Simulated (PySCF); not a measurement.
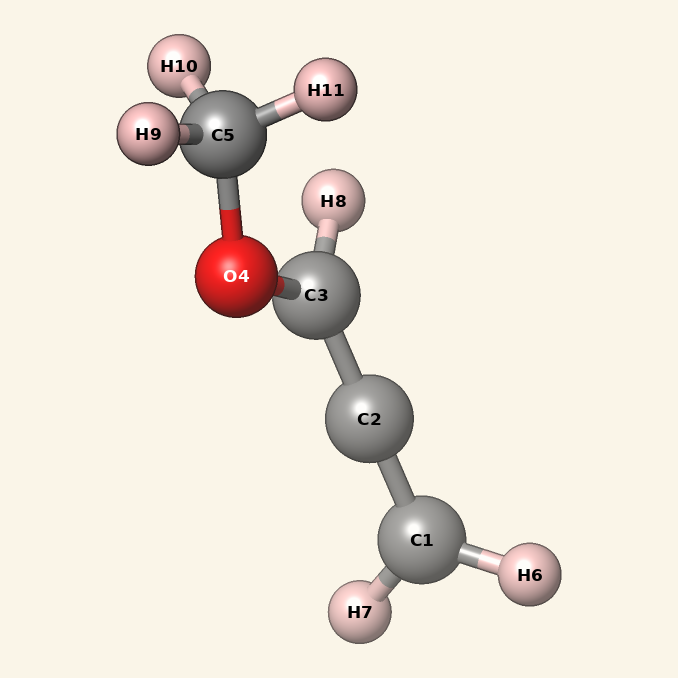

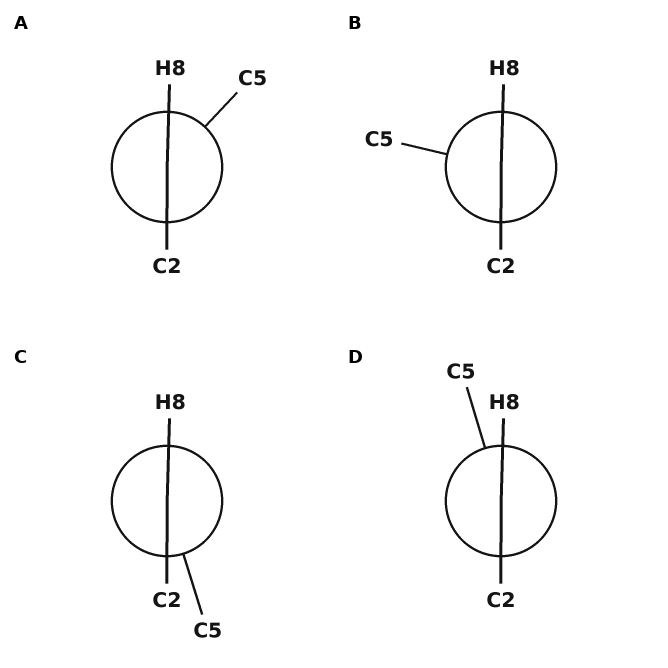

Distant atoms are faded towards the background colour. Bonds that would overlap in a projection are set slightly apart. The geometry was computed by an optimisation with PBE0-D3(BJ)/def2-SVP. No frequency run is at hand to confirm it as a minimum.

Q: Which Newman projection shows the view along C3–O4, with C3 in front?

A: D. The torsion angle C2–C3–O4–C5 is 163°, antiperiplanar (anti).

The PBE0-D3(BJ)/def2-SVP geometry optimisation behind this (11 atoms in its input) needed 26 s of wall time on one thread of Intel Xeon Platinum 8581C, with a peak memory of 0.4 GiB. The host was shared with other jobs.
